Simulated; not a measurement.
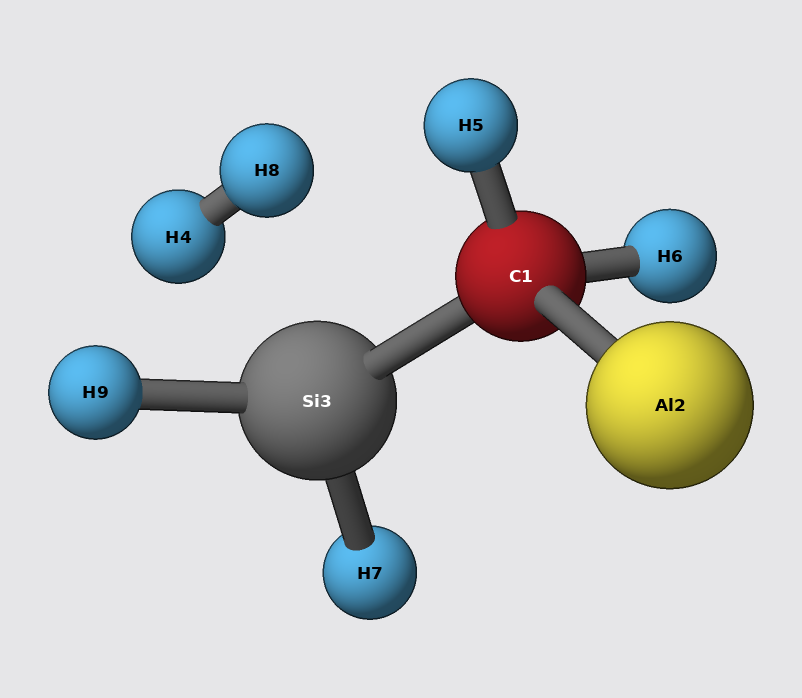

The questions are on Mulliken charges. Charge +1, singlet. The geometry was computed by an optimisation with PBE-D4/def2-SVP. No frequency run is at hand to confirm it as a minimum. Method: RKS PBE-D4/def2-SVP.

List the Mulliken charges.

```csv
atom,value (e)
C1,−0.55
Al2,0.60
Si3,0.35
H4,0.10
H5,0.15
H6,0.15
H7,0.06
H8,0.08
H9,0.06
```

Mulliken values depend strongly on the basis set and can even reverse the polarity of a bond.

The run behind this (9 atoms in its input) took 51 s on 2 threads of Arm Neoverse V2. The host was shared with other jobs. The program was a development build.
